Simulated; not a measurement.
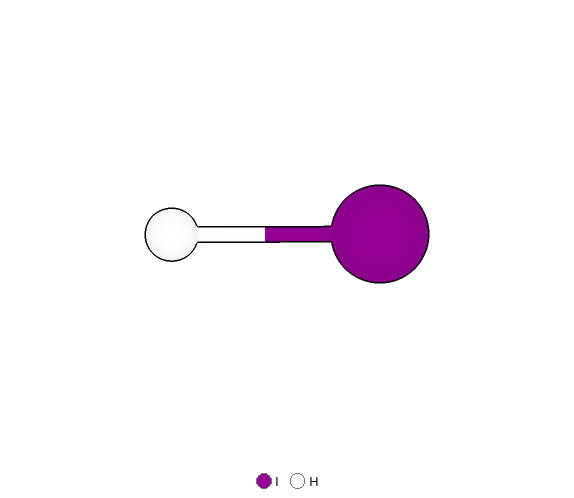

Sticks follow a distance rule. Harmonic vibrations computed with RKS PBE0-D4/def2-TZVP, core potentials on I at a stationary point of the same level.

### Is this a minimum or a saddle point?

A minimum: no imaginary frequency, and the lowest mode lies at 2345 cm⁻¹.

### How many vibrational modes are there, and where do they lie?

1 modes: 2345 cm⁻¹.

Run time: the PBE0-D4/def2-TZVP vibrational analysis behind this (2 atoms in its input) took 1.4 s of wall time on 4 threads of Intel Xeon 6975P-C. The host was shared, so the time is rough. The program was a development build.
